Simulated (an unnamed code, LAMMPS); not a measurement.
# Glassy 68SiO2-15Al2O3-10K2O-8MnO (mol %) (129 atoms): cheaper and dearer calculations compared, part 3 of 3

Aim: see how far forces, energy, pressure and gap of glassy 68SiO2-15Al2O3-10K2O-8MnO (mol %) (129 atoms) move when the settings change, and what each change costs. A setting counts as converged where the r.m.s. difference of forces stays under 1 % of the r.m.s. force.

unnamed code; Kohn-Sham DFT, PBE, PAW (set soft_2), plane waves.

The cell: 27 Si, 12 Al, 8 K, 3 Mn and 79 O. The quench rate of 50 K/ps is orders of magnitude faster than experiment. The starting topology of bonds comes from the classical model. Without a Hubbard term or exact exchange, open shells on Mn are likely too delocalised. The Brillouin zone is sampled at Γ only, in a cell whose shortest periodic width is 12 Å.

So far. Step 6 (Cutoff 300 eV): Forces differ from the reference by 27 meV/Å r.m.s., 1.9 % of their size, over a tolerance of 1 %; the energy by +284 meV/atom, the pressure by +0.079 GPa and the gap by +0.0055 eV. The setting is coarser than the default on purpose. Step 7 (Functional PBEsol): Forces differ from the reference by 53 meV/Å r.m.s., 3.7 % of their size; the pressure by -2.8 GPa and the gap by +0.012 eV.

### Step 9. The reference in detail

The comparisons rest on this run, so its electronic structure is set out here.

Length of the force by element:

```csv
element,coordination,atoms,mean length of the force (eV/Å),spread,least,most
Al,all,12,1.88,1.14,0.342,5.22
K,all,8,0.466,0.192,0.186,0.854
Mn,all,3,1.61,0.836,0.705,2.72
O,all,79,2.12,1.06,0.577,5.85
Si,all,27,3.11,1.25,1.21,5.45
```

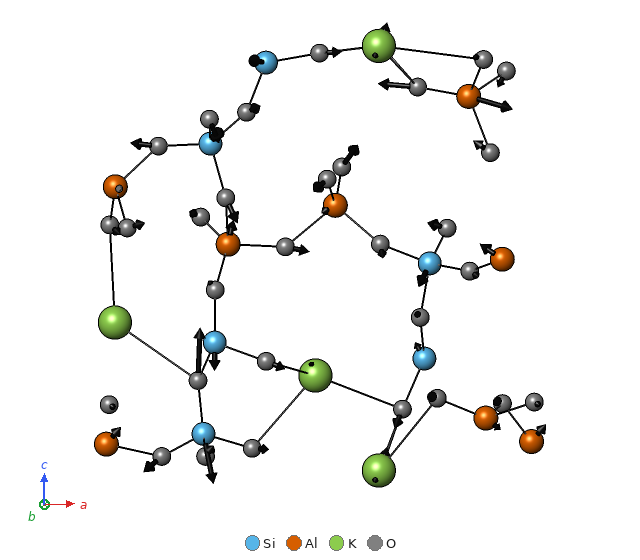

Forces as arrows; the longest in the cell is 5.85 eV/Å. Drawn is a slice 4 Å thick, seen along the normal of the ac plane. Bonds to atoms that aren't drawn are left out.

Löwdin charges by element (they lack the spilled electrons, 0.062 e an atom on average):

```csv
element,coordination,atoms,mean charge (e),spread,least,most
Al,all,12,1.33,0.0283,1.28,1.37
K,all,8,0.899,0.0189,0.873,0.933
Mn,all,3,1.30,0.0181,1.28,1.33
O,all,79,-0.841,0.0437,-0.981,-0.769
Si,all,27,1.75,0.0182,1.72,1.80
```

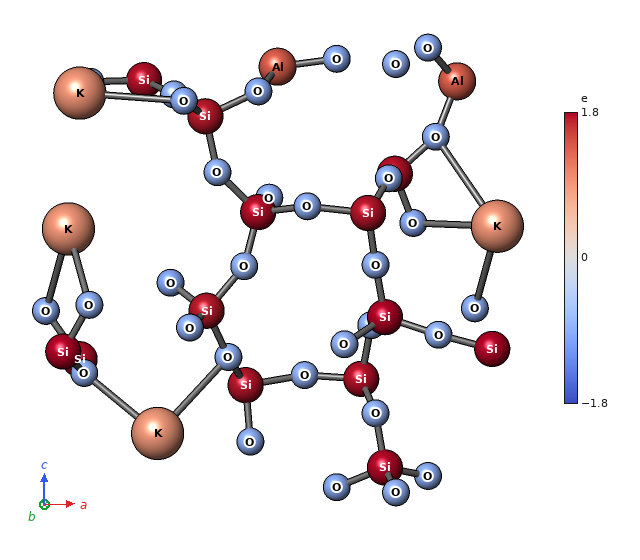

Atoms coloured by Löwdin charge. Drawn is a slice 4 Å thick, seen along the normal of the ac plane. Bonds to atoms that aren't drawn are left out.

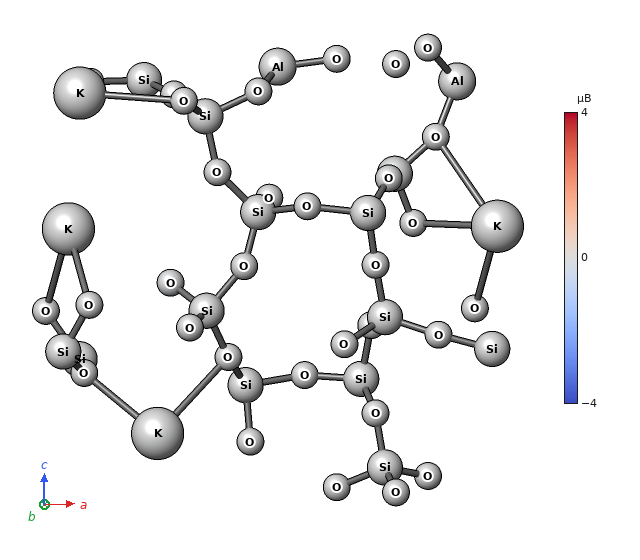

Atoms coloured by their magnetic moment. Drawn is a slice 4 Å thick, seen along the normal of the ac plane. Bonds to atoms that aren't drawn are left out.

Magnetic moments by element:

```csv
element,coordination,atoms,mean moment (μB),spread,least,most
Al,all,12,-4.0e-4,5.0e-4,-0.0016,0
K,all,8,-0.0016,0.0028,-0.0088,0
Mn,all,3,-3.95,0.0439,-4.00,-3.90
O,all,79,-0.0072,0.0177,-0.0981,0
Si,all,27,-3.0e-4,6.0e-4,-0.0023,1.0e-4
```

States in the cell by windows of 1 eV, zero at the Fermi level; the larger projections on atomic orbitals stand beside the total:

```csv
from (eV),to (eV),total up,total down,O p,Si p,Mn d
-10,-9,10.2,10.2,14.8,1.9,0.0
-9,-8,15.2,15.3,23.2,4.2,0.0
-8,-7,21.1,21.2,32.9,5.6,0.1
-7,-6,24.5,25.9,40.5,4.1,0.5
-6,-5,36.0,35.6,62.0,3.2,0.8
-5,-4,42.3,43.5,77.7,2.0,1.5
-4,-3,39.2,43.1,72.9,1.4,4.9
-3,-2,30.0,33.0,55.5,0.6,4.9
-2,-1,6.0,10.3,13.0,0.1,2.6
-1,0,0.0,1.2,0.6,0.0,0.5
0,1,1.8,0.0,0.1,0.0,1.6
1,2,11.2,1.1,0.7,0.1,9.3
2,3,4.1,2.9,0.7,0.2,2.2
3,4,6.2,5.4,1.0,1.2,0.3
4,5,13.5,14.3,2.1,4.4,0.1
```

Between -26 and -10 eV lie 231 more states.

The stored curve holds about 695 of the 735 electrons; the rest, give or take the few that broadening carries across the Fermi level, lie in deeper levels below its range.

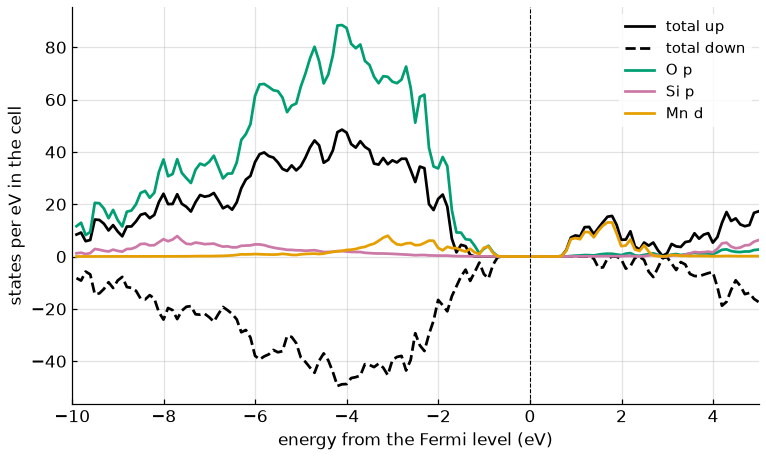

Total and projected density of states, with the broadening of the input. Down spins are drawn downwards.

The levels nearest the highest filled one (over half full), pooled over k-points and spins:

```csv
level less the highest filled one (eV),occupation
-0.645,1
-0.570,1
-0.430,1
-0.362,1
-0.0864,1
0,1
1.78,0
1.89,0
2.04,0
2.13,0
2.18,0
2.32,0
```

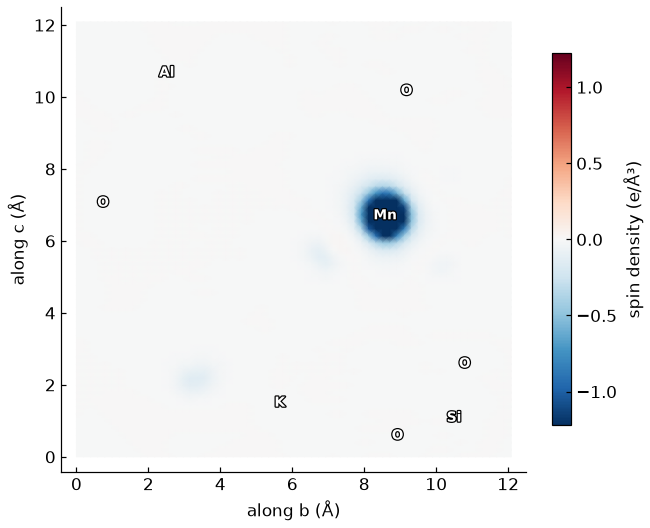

Spin density in the bc plane at fractional x = 0.237, with atoms of Si and Al and K and Mn and O within 0.2 Å of it.

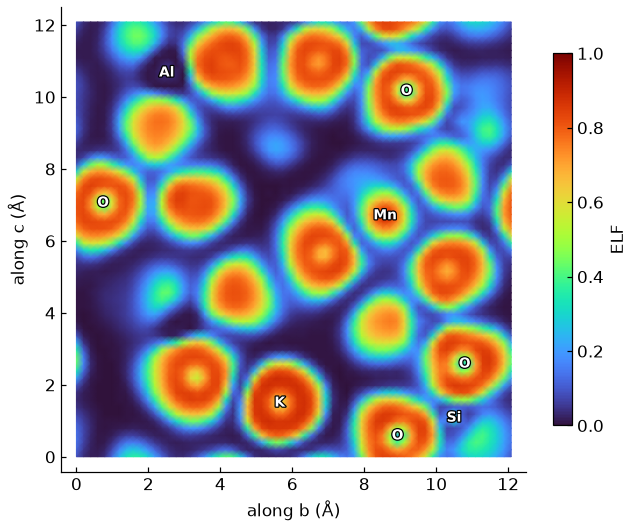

ELF in the bc plane at fractional x = 0.237, with atoms of Si and Al and K and Mn and O within 0.2 Å of it. It is the smooth field of the valence electrons, not physical close to the nuclei.

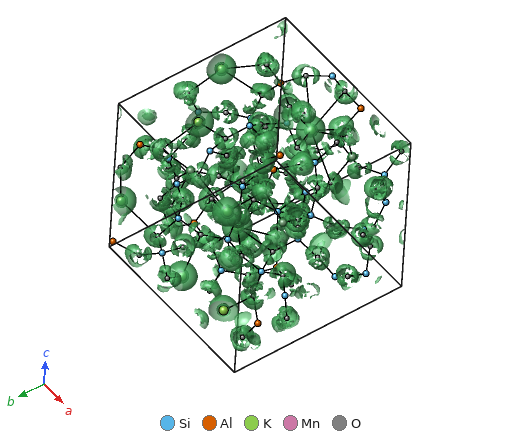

Surface of ELF = 0.82.

Mean Löwdin charges: Al +1.33, K +0.90, Mn +1.30, O -0.84, Si +1.75 e (they miss 1.1 % of the electrons, so they add up to more than the cell's charge). The cell holds a total moment of -15.0 μB; no search proves this magnetic order the lowest. The largest share in the top eV of filled states is O p (75 % of the projected weight), and in the lowest eV of empty states Mn d (81 % of the projected weight).

### Step 10. Structure statistics

Bonds and neighbours are counted at the geometry of the runs.

Density 2.66 g/cm³, 13.68 Å³ an atom.

g(r), total and by pair (bins of 0.2 Å):

```csv
r (Å),total,O-O,O-Si,O-Al,O-K,O-Mn,Si-Si
1.50,1.80,0.00,6.90,0.30,0.00,0.00,0.00
1.70,2.79,0.00,6.87,9.00,0.00,0.00,0.00
1.90,0.29,0.00,0.00,2.38,0.00,0.76,0.00
2.10,0.10,0.00,0.00,0.00,0.00,3.34,0.00
2.30,0.06,0.04,0.00,0.00,0.00,1.72,0.00
2.50,0.93,2.42,0.00,0.00,0.35,0.00,0.00
2.70,1.56,3.65,0.00,0.00,1.81,2.03,0.00
2.90,0.90,1.35,0.12,0.17,1.99,0.35,2.05
3.10,0.98,0.75,0.31,0.54,1.40,0.62,4.51
3.30,0.86,0.64,0.63,0.66,1.73,0.00,0.72
3.50,0.90,0.59,0.89,1.10,1.02,0.72,0.00
3.70,1.17,0.69,1.75,1.56,1.54,0.83,0.00
3.90,1.03,0.65,1.79,1.31,0.66,1.17,0.13
4.10,1.13,0.59,1.81,1.67,0.60,0.88,1.26
4.30,1.16,0.86,1.38,1.97,1.38,1.45,0.94
4.50,0.94,0.89,0.98,1.00,0.65,1.61,1.14
4.70,0.90,1.07,0.54,0.77,1.06,1.60,1.58
4.90,1.15,1.60,0.69,0.46,1.62,1.13,1.28
5.10,0.98,1.39,0.65,0.48,1.29,0.92,0.74
5.30,0.99,1.24,0.76,0.87,0.96,0.53,1.23
5.50,0.88,0.95,0.79,0.83,0.87,0.39,1.02
5.70,0.94,0.90,1.02,0.97,0.76,0.82,0.77
5.90,0.98,0.84,1.05,1.13,1.11,0.94,0.78
```

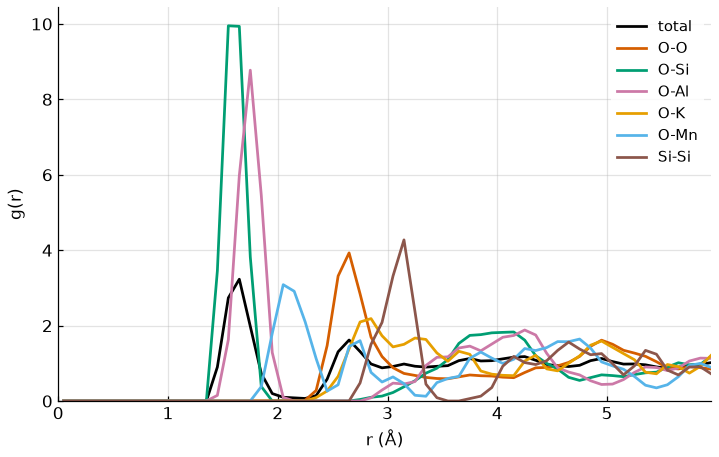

Pair distribution functions, lightly smoothed.

A closer look about O127, which bears the longest force: 9 atoms, nearest first, numbered in the order of the input, with positions taken from that point.

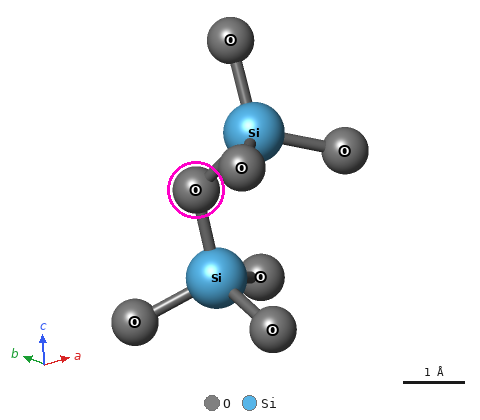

The atoms of the table, within 2.7 Å (arrows a, b, c point along x, y, z); some may hide others; the central atom is ringed.

```csv
atom,x,y,z,distance (Å),Löwdin charge (e),moment (μB),Fx,Fy,Fz (eV/Å)
O127,0.00,0.00,0.00,0.00,-0.79,0.00,0.22,-0.15,5.84
Si20,0.13,-0.30,-1.49,1.53,1.77,0.00,0.99,-0.74,-5.15
Si24,0.40,-1.11,1.18,1.66,1.74,0.00,-0.04,-0.33,-2.38
O57,-1.00,0.49,-2.20,2.46,-0.85,0.00,-1.63,1.09,-1.55
O56,1.57,0.38,-1.97,2.55,-0.84,0.00,1.31,0.52,-0.14
O101,1.82,-1.71,0.68,2.59,-0.82,0.00,1.53,-0.61,-0.59
O77,-0.73,-2.24,1.09,2.59,-0.80,0.00,3.21,0.84,0.97
O66,0.46,-0.48,2.62,2.70,-0.85,-0.03,-0.33,-0.10,0.46
O78,0.08,-1.87,-2.00,2.73,-0.80,0.00,0.54,-0.95,0.90
```

### Step 11. Summary of results

- free energy per atom: -717.6392 eV/atom
- pressure: 7.356 GPa
- r.m.s. force component: 1.455 eV/Å
- gap (highest filled to lowest empty level): 1.784 eV
- wall time of the 5 DFT runs: 44 min

In words: No finished run tests a higher cutoff or a denser k-mesh on its own, so convergence there is open. Of the numerical variants, cutoff 300 eV (1.9 %) and cutoff 250 eV (9.3 %) lie over 1 %. Among the changes of functional, dispersion, potentials or spin set against this reference, functional PBEsol moves the forces most, by 53 meV/Å r.m.s. (3.7 %).

Between filled and empty levels lie 1.78 eV (at Γ alone); a semilocal functional tends to put such gaps too low. In a disordered cell it changes from sample to sample, and tail or defect levels can set it. The cell holds a total moment of -15.0 μB; no search proves this magnetic order the lowest.

What to keep in mind: The force components of 1.5 eV/Å r.m.s. reflect the temperature of the frame as well as the gap between the generating potential and DFT. The run was spin polarised, started with 3 parallel moments, ending at -15.0 μB in the cell; that starting order needn't be the real material's, and it bears on forces, charges and levels. With open d shells in the cell, the gap can be one between d levels of these ions, not the gap of the host. The pressure of 7.4 GPa is that of one thermal frame, in which the classical model's bond lengths enter as well as the volume, without the kinetic term.

Wall times in the study that this comes from, which may hold more runs than are used here (K8Mn3Al12Si27O79, 129 atoms):

| program | run | level | k-mesh | cutoff | hardware | wall time |
| --- | --- | --- | --- | --- | --- | --- |
| unnamed code | SCF and DOS | PBE, spin-polarised | 1×1×1 | 420 eV | 4 threads of Arm Neoverse N1, shared host | 8.8 min |
| unnamed code | SCF and DOS | – | 1×1×1 | 420 eV | 4 threads of Arm Neoverse N1, overloaded host | 15 min |
| unnamed code | SCF and DOS (altered settings) | PBE, spin-polarised | 1×1×1 | 250 eV | 4 threads of Arm Neoverse N1, overloaded host | 7.1 min |
| unnamed code | SCF and DOS (altered settings) | PBE, spin-polarised | 1×1×1 | 300 eV | 4 threads of Arm Neoverse N1, overloaded host | 7.2 min |
| unnamed code | SCF and DOS | PBEsol, spin-polarised | 1×1×1 | 420 eV | 4 threads of Arm Neoverse N1, shared host | 6.1 min |

[Logs are printed without paths, hosts, clocks, repeated set-up lines and the standing remarks that a program may print on its own settings, such as how far it seeks lower states.]

[Hosts, paths, dates, database ids (printed as entryN), source tags and the programs' standing remarks are cut or masked in the printed files.]
